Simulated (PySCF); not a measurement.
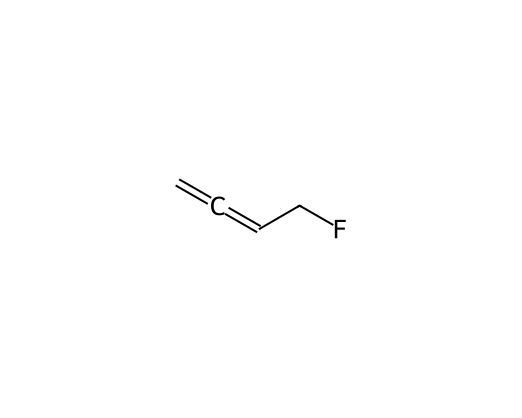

Structural formula above. Computed geometry: PBE0-D3(BJ)/def2-SVP optimisation. No frequency run is at hand to confirm it as a minimum.

Describe the 3D structure.

The molecule is C₄H₅F. As SMILES it reads `C=C=CCF`. It has no ring. Among its groups: C–F bond. This geometry has C1 symmetry. Coordination: 2 C trigonal planar; 1 C linear; 1 C tetrahedral.

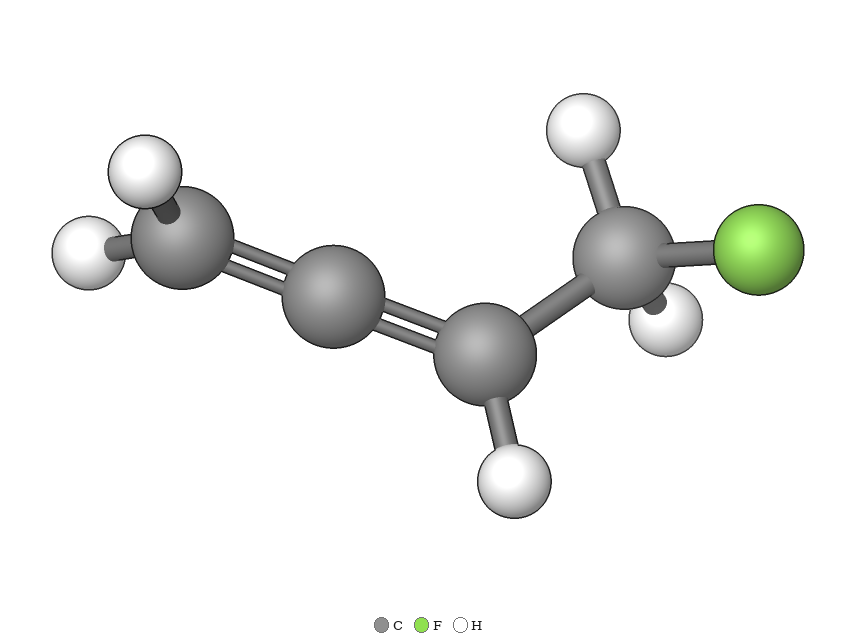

Time and hardware: the PBE0-D3(BJ)/def2-SVP geometry optimisation behind this (10 atoms in its input) took 16 s of wall time on one thread (processor not recorded).
